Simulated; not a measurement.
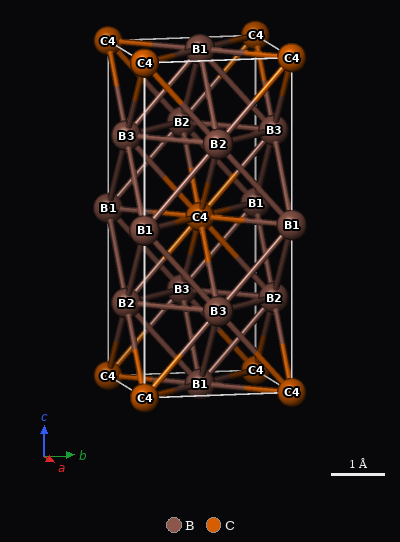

*The structure (ball-and-stick view of the cell 2 times as large as that of the calculation, set on its symmetry axes, seen slightly off an axis; atoms are numbered from 1 in the order of the input).*

**B3C: single-point calculation**

The run: single-point calculation of B3C (I4/mmm, 4 atoms in the cell). Method and program: DFT PBE, scalar-relativistic, plane waves, PAW, spin-polarised.

The structure was built on a prototype by a generator; it need not be a known phase. It belongs to a series of runs on one base structure; here: TiAl3 (D0_22) type (I4/mmm, No. 139). Figures and captions count atoms from 1; the log counts them from 0 in places.

**Input file**
```yaml
crystal:
  lattice:
    - [-1.4476532462, 1.4476532462, 3.2337189395]
    - [1.4476532462, -1.4476532462, 3.2337189395]
    - [1.4476532462, 1.4476532462, -3.2337189395]
  atoms:
    - { symbol: B, position: [0.5, 0.5, 0.0] }
    - { symbol: B, position: [0.25, 0.75, 0.5] }
    - { symbol: B, position: [0.75, 0.25, 0.5] }
    - { symbol: C, position: [0.0, 0.0, 0.0], spin: 1.0 }
basis:
  ecutwfc: 420
kpoints:
  mp_grid: { grid: [8, 8, 8] }
hamiltonian:
  xc: pbe
scf:
  occupations: { method: gaussian, width: 0.1 }
  lower_state_search: "off"
output:
  forces: true
  stress: true
  eigenvalues: true
  populations: true
magnetization:
  spin_polarized: true
```

Launched with:
```bash
dft run input.yaml --threads 1 --pin off --max-ram 2560MiB --backend cpu --events-out ev --progress --plain --runs-dir out
```

**Log**
```
Engine: dft, aarch64-unknown-linux-gnu
Pseudopotentials: kind: paw
Pseudopotential: B, paw, valence charge 3, recommended cutoff 420 eV (normal), B.paw
Pseudopotential: C, paw, valence charge 4, recommended cutoff 420 eV (normal), C.paw
Functional definition: PBE
  parameter kappa = 0.804
  parameter beta = 0.06672455060314922
  exchange = pbe_x(kappa = kappa, mu = beta*pi^2/3)
  correlation = pbe_c(beta = beta)
Crystal: 4 atoms, lattice volume = 27.108 Å³
Basis set: ecut = 420 eV, 551 PW (Γ), exchange–correlation on 54×54×54 points (8 copies of the dense FFT grid, shifted against one another)
Bands: 11, of which v1, the nominal top of the filled ones, is band 7 counted from 1 (6 counted from 0)
Symmetry: 16 space group operations
Space group: I4/mmm (ITA 139), of the structure as read, at distance tolerance 3.0e-5 Å
Magnetic group: BNS 139.531 (UNI 1191), of the structure as read, at distance tolerance 3.0e-5 Å
k-points: 59 of 512
Non-local potential: B, projectors of the file, l = 0: 2, l = 1: 2, l = 2: 1
Non-local potential: C, projectors of the file, l = 0: 2, l = 1: 2, l = 2: 1
PAW form: soft (Blöchl's): semilocal exchange-correlation on the pseudo side does not see the compensation charge
PAW one-centre angular grid: B, 110 points (default); XC on 64 Gauss nodes
PAW one-centre angular grid: C, 110 points (default); XC on 64 Gauss nodes
Initial density: superposition of atomic densities (chi_scale 0.1, normalization cell, long waves kept (reshape's long-wave potential 0.01 eV rms))
Starting moments: Σ|m| = 1 μB on 1 of 4 sites
Initial wavefunctions: pseudopotential atomic-orbital guess
Functional: x = pbe(κ = 0.804, μ = 0.2195149727645171), c = pbe(β = 0.06672455060314922)
iter 1 solved again at ethr=2.15e-3 eV; its pass at ethr=3.10e-3 eV (dr2=2.79e-1 eV) is discarded
SCF iter   1: F=—  HF=-709.692705 eV  |F-HF|=—  |Δ(HF+E_count)|=         —  Δρ=3.26e-2 (↑3.26e-2 ↓2.63e-2)  dr2=2.79e-1  dr2_m=1.52e-1  M=0.272 μB ∫|m|=0.295 μB  β_m=0.30  ethr=2.15e-3  ⟨swp⟩=1.0  Hψ=9157  notcnv=0
preconditioner: auto → Kerker (q_TF=auto, 2.414 Å⁻¹)  [metal: Δε(μ)=0.011 eV  Ē_g=10.892 eV  σ=0.100 eV  W_gap=0.06  n_scr=10 (ndim 8)  ℏωp=25.7 eV  f_vac=0.000  D(μ)=1.10/eV (n_scr^D=10)]
spin=Collinear: Kerker preconditioning applied to the charge; magnetization (m = ρ↑ − ρ↓) channel mixes plain (no charge-response kernel on spin).
SCF iter   2: F=—  HF=-709.728460 eV  |F-HF|=—  |Δ(HF+E_count)|=   3.58e-2  Δρ=2.42e-2 (↑2.42e-2 ↓2.17e-2)  dr2=1.29e-1  dr2_m=9.64e-2  M=0.220 μB ∫|m|=0.239 μB  β_m=0.30  ethr=2.15e-3  ⟨swp⟩=1.1  Hψ=1308  notcnv=0
SCF iter   3: F=—  HF=-709.749943 eV  |F-HF|=—  |Δ(HF+E_count)|=   2.15e-2  Δρ=1.73e-2 (↑1.51e-2 ↓1.73e-2)  dr2=1.18e-2  dr2_m=6.17e-2  M=0.176 μB ∫|m|=0.195 μB  β_m=0.30  ethr=9.89e-4  ⟨swp⟩=2.7  Hψ=2314  notcnv=0
SCF iter   4: F=—  HF=-709.776663 eV  |F-HF|=—  |Δ(HF+E_count)|=   2.67e-2  Δρ=1.29e-2 (↑1.25e-2 ↓1.29e-2)  dr2=1.40e-3  dr2_m=3.99e-2  M=0.140 μB ∫|m|=0.158 μB  β_m=0.30  ethr=9.05e-5  ⟨swp⟩=1.8  Hψ=1886  notcnv=0
SCF iter   5: F=—  HF=-709.794149 eV  |F-HF|=—  |Δ(HF+E_count)|=   1.75e-2  Δρ=1.03e-2 (↑1.03e-2 ↓9.96e-3)  dr2=1.68e-4  dr2_m=2.55e-2  M=0.115 μB ∫|m|=0.130 μB  β_m=0.30  ethr=1.08e-5  ⟨swp⟩=2.1  Hψ=1990  notcnv=0
SCF iter   6: F=—  HF=-709.805294 eV  |F-HF|=—  |Δ(HF+E_count)|=   1.11e-2  Δρ=8.11e-3 (↑8.11e-3 ↓8.09e-3)  dr2=7.96e-6  dr2_m=1.63e-2  M=0.095 μB ∫|m|=0.107 μB  β_m=0.30  ethr=1.29e-6  ⟨swp⟩=2.0  Hψ=2132  notcnv=0
SCF iter   7: F=—  HF=-709.812337 eV  |F-HF|=—  |Δ(HF+E_count)|=   7.04e-3  Δρ=6.56e-3 (↑6.45e-3 ↓6.56e-3)  dr2=9.79e-6  dr2_m=1.05e-2  M=0.078 μB ∫|m|=0.089 μB  β_m=0.30  ethr=6.12e-8  ⟨swp⟩=2.9  Hψ=2344  notcnv=0
SCF iter   8: F=—  HF=-709.816823 eV  |F-HF|=—  |Δ(HF+E_count)|=   4.49e-3  Δρ=5.29e-3 (↑5.29e-3 ↓5.18e-3)  dr2=7.13e-6  dr2_m=6.82e-3  M=0.065 μB ∫|m|=0.073 μB  β_m=0.30  ethr=6.12e-8  ⟨swp⟩=2.7  Hψ=2250  notcnv=0
Mixer restart at iter 8: flushing history
spin-set hold released at iteration 8 (site moments contracting): the magnetisation degrees of freedom join the quasi-Newton model from the next iteration; the mixer history was flushed
SCF iter   9: F=—  HF=-709.819694 eV  |F-HF|=—  |Δ(HF+E_count)|=   2.87e-3  Δρ=4.24e-3 (↑4.24e-3 ↓4.23e-3)  dr2=5.02e-7  dr2_m=4.45e-3  M=0.053 μB ∫|m|=0.061 μB  β_m=0.52  ethr=5.48e-8  ⟨swp⟩=2.4  Hψ=2193  notcnv=0
SCF iter  10: F=—  HF=-709.824829 eV  |F-HF|=—  |Δ(HF+E_count)|=   5.13e-3  Δρ=1.03e-3 (↑1.03e-3 ↓9.20e-4)  dr2=5.69e-6  dr2_m=2.37e-4  M=0.013 μB ∫|m|=0.016 μB  β_m=0.67  ethr=3.87e-9  ⟨swp⟩=4.4  Hψ=3286  notcnv=0
SCF iter  11: F=—  HF=-709.825114 eV  |F-HF|=—  |Δ(HF+E_count)|=   2.85e-4  Δρ=1.14e-4 (↑1.14e-4 ↓1.11e-4)  dr2=1.04e-7  dr2_m=3.11e-6  M=0.001 μB ∫|m|=0.002 μB  β_m=0.83  ethr=3.87e-9  ⟨swp⟩=3.1  Hψ=2888  notcnv=0  defer=2
iter 12 did not close the SCF: its close was put off for a magnetic moment that had not settled (scf_convergence_deferred on its scf_iter line)
SCF iter  12: F=-709.825122 eV  HF=-709.825122 eV  |F-HF|=1.45e-7  |Δ(HF+E_count)|=   7.40e-6  Δρ=1.89e-5 (↑1.89e-5 ↓1.75e-5)  dr2=4.43e-9  dr2_m=8.18e-8  M=0.000 μB ∫|m|=0.000 μB  β_m=0.92  ethr=7.69e-10  ⟨swp⟩=5.7  Hψ=6325  notcnv=0
iter 13 did not close the SCF: its close was put off for a magnetic moment that had not settled (scf_convergence_deferred on its scf_iter line)
SCF iter  13: F=-709.825122 eV  HF=-709.825122 eV  |F-HF|=3.47e-9  |Δ(HF+E_count)|=   1.96e-7  Δρ=3.74e-6 (↑2.81e-6 ↓3.74e-6)  dr2=3.89e-10  dr2_m=2.63e-9  M=0.000 μB ∫|m|=0.000 μB  β_m=0.96  ethr=3.41e-11  ⟨swp⟩=1.6  Hψ=4160  notcnv=0
iter 14 did not close the SCF: its close was put off for a magnetic moment that had not settled (scf_convergence_deferred on its scf_iter line)
SCF iter  14: F=-709.825122 eV  HF=-709.825122 eV  |F-HF|=1.85e-10  |Δ(HF+E_count)|=   5.74e-9  Δρ=1.12e-6 (↑1.12e-6 ↓6.91e-7)  dr2=1.15e-10  dr2_m=1.98e-10  M=0.000 μB ∫|m|=0.000 μB  β_m=0.98  ethr=2.99e-12  ⟨swp⟩=1.0  Hψ=3869  notcnv=0
SCF iter  15: F=-709.825122 eV  HF=-709.825122 eV  |F-HF|=1.30e-11  |Δ(HF+E_count)|=  4.22e-10  Δρ=2.10e-7 (↑1.78e-7 ↓2.10e-7)  dr2=2.51e-12  dr2_m=8.95e-12  M=0.000 μB ∫|m|=0.000 μB  ethr=1.00e-12  ⟨swp⟩=1.0  Hψ=3841  notcnv=0
WARN: the starting moments were not kept: the SCF closed with an absolute magnetisation of 5.2e-6 μB, where they sum to 1 μB in size (1 site). That is at most 0.1 of that sum. Measured as dr2_m measures the in/out step, that magnetisation stands 4.4e-12 eV from none, at or under the dr2_threshold of 1.0e-7 eV: it is no larger than a step whose dr2_m would equal this threshold. The system may hold no moment; this SCF shows only that its start led to no more than that. To try another start: raise the starting moments (crystal.atoms[].spin, magnetization.per_species, magnetization.initial_magnetization, or on a non-collinear deck that types none of these the spinor_matrix: blocks that start its atoms; where the total moment is fixed, keep their sum and leave initial_magnetization as it is; typed ones take the place of any that the run laid by itself, positive ones on a crystal's lanthanoids without a Hubbard term where scf.initial_density.shell_occupations: [] is typed) or, if the notice of its spin-set hold's release reads "site moments contracting" or "site moments show no strong build", lengthen the hold (scf.mixing.spin_hold: { on: { confirm: 4 } }). Each may lead to a state that holds a moment. A second SCF, from the converged charge density, with the starting moments and any scf.initial_density.shell_occupations laid on it anew, would have followed, and was not run: the deck does not ask for one (magnetization.retry_lost_moments is false, the default). To let it run, set magnetization.retry_lost_moments: true and run the deck again, where that key's refused combinations let it; where memory then withholds it, that run's warning says so.
SCF 1 converged in 15 iterations: F = -709.825122 eV  dr2 = 2.51e-12
  greatest PAW one-centre occupation: 0.699 electrons in one spin orbital (limit 2), on the C atom at site 3 (counted from 0), in its partial waves of l = 0
```

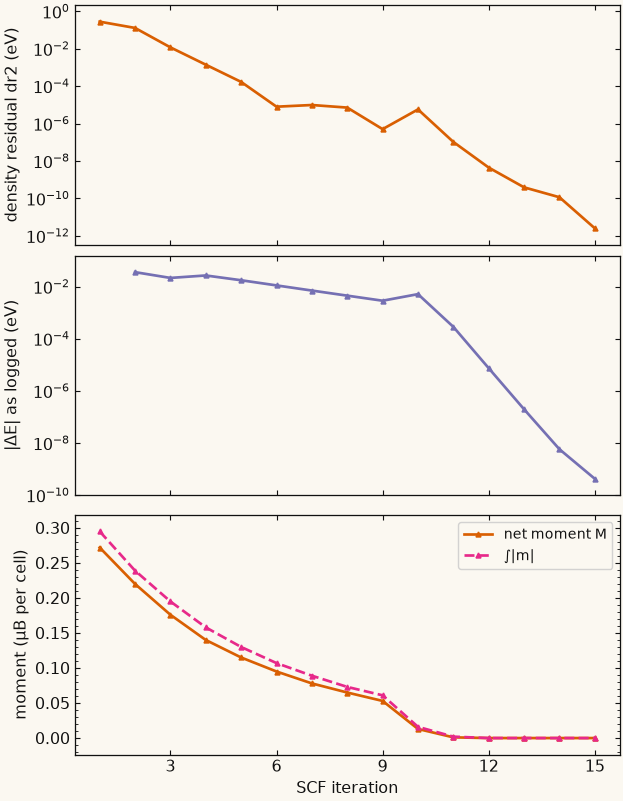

*Convergence of the self-consistent field: density residual dr2, size of the energy change and magnetic moment against the SCF iteration.*

The residual comes down, with one marked jump up, by a factor of about 10, at step 10. The net moment goes from 0.3 to 0.0 μB per cell, and ∫|m| falls to zero.

```
SCF converged after 15 iterations
Magnetization: 0.0000 μB (6.5000 up, 6.5000 down)
Absolute magnetization: 0.0000 μB (∫|ρ↑−ρ↓|, with the PAW one-centre terms)
Spin contamination: 0.0000 ħ² per cell (⟨S²⟩ above its minimum at these occupations)
Per-site moments (μB) at R_I (Å): [(-6.051027730448181e-7, 0.8445074774356595), (1.212104098219512e-6, 0.8445074774356592), (1.21210409818785e-6, 0.8445074774356592), (-9.525627197237816e-7, 0.8445074774356595)]
Free energy (F): -709.825122 eV
Harris-Foulkes:  -709.825122 eV  (|F-HF|=1.30e-11)
Internal energy: -709.817056 eV  (E = F + TS)
E sigma→0 (E₀):  -709.821089 eV
Entropy (-TS):   -0.008066 eV (-2.017 meV/atom)
Fermi energy:    12.113381 eV
--- Per-component energies (eV) ---
  E_band       = 61.545754
  E_kinetic    = 214.718112
  E_local      = -57.718436  (includes V_loc(G=0)·N_el)
  E_nonlocal   = 63.313483
  E_hartree    = 11.149211
  E_xc         = -140.598329
  E_vxc        = -169.209742  (∫ρ·V_xc dr)
  E_paw        = -332.496567  (= ΣΔE_a)
  E_vpaw       = -11.856080  (= ΣTr[D̂ρ^β])
  E_aug_tail   = -0.000002  (compensation charges beyond the density's cutoff)
  E_ewald      = -468.184527
  E_smearing   = -0.008066  (= −TS)
  E_closure    = 0.000000  (closes the sum)
  Σ components = -709.825122   (vs F -709.825122, Δ=0.00e0)
--- Forces (eV/Å), atoms counted from 1 ---
  atom   1  B     -0.00000000     0.00000000     0.00000000
  atom   2  B      0.00000000     0.00000000     0.00000000
  atom   3  B      0.00000000     0.00000000     0.00000000
  atom   4  C      0.00000000     0.00000000     0.00000000
  max |Σ_I F_I| component: 6.94e-18 eV/Å
--- Stress (GPa, compression-positive) ---
      -30.144118       0.000000       0.000000
        0.000000     -30.144118      -0.000000
       -0.000000      -0.000000       2.369860
  P = ⅓ Tr σ = -19.3061 GPa (-193.061 kbar)
--- Band table (eV; the first three rows and the last of 118) ---
  k-point 0 ↑: bands = ["-6.1777", "4.1842", "7.0970", "8.6238", "8.6238", "10.0542", "10.0542", "12.6556", "13.1042", "13.9428", "16.3353"]
  k-point 1 ↑: bands = ["-5.7263", "4.6871", "6.5240", "7.0478", "7.8112", "8.5526", "9.3383", "14.6127", "15.3221", "15.5794", "15.9480"]
  k-point 2 ↑: bands = ["-4.3803", "4.8961", "5.2367", "5.2875", "6.3408", "8.1463", "8.7806", "11.2225", "17.6324", "18.0663", "18.5492"]
  k-point 58 ↓: bands = ["-3.9471", "-2.3778", "6.1779", "6.1779", "10.3374", "13.3456", "15.0359", "15.0359", "15.1711", "17.8861", "19.4572"]
--- Löwdin populations: 4 sites ---
  site symbol       q [e]    m [muB]
     0      B      2.8795    -0.0000
     1      B      2.9464     0.0000
     2      B      2.9464     0.0000
     3      C      4.1453    -0.0000
  spilling = 0.006342 (of n_electrons = 13.000000)
```

**File populations.tsv**
```
# site	symbol	l	j	q_up	q_dn
# orbitals = lowdin
# n_electrons = 13.000000
# spilling = 0.006342
0	B	0_2S	-	0.411198	0.411198
0	B	1_2P	-	1.028541	1.028541
1	B	0_2S	-	0.429512	0.429512
1	B	1_2P	-	1.043676	1.043675
2	B	0_2S	-	0.429512	0.429512
2	B	1_2P	-	1.043676	1.043675
3	C	0_2S	-	0.705714	0.705715
3	C	1_2P	-	1.366949	1.366950
```

**Key numbers**

| quantity | value |
| --- | --- |
| outcome | converged |
| space group (tolerance 0.01 Å) | I4/mmm (139) |
| electrons treated | 13 |
| free energy | −709.8251 eV |
| Fermi energy | 12.113 eV |
| gap on the k-point mesh | none (metallic) |
| net moment of the cell | 0.00 μB |
| integrated absolute moment | 0.00 μB |
| pressure | −19.31 GPa |
| largest force (length of the vector) | under 0.001 eV/Å |
| hardware | 1 thread of Arm Neoverse V2, 112 GiB of memory available, shared host |
| wall time | 4.8 s |
| peak memory | 0.29 GiB |

Warnings of the run: some starting moments were not kept.
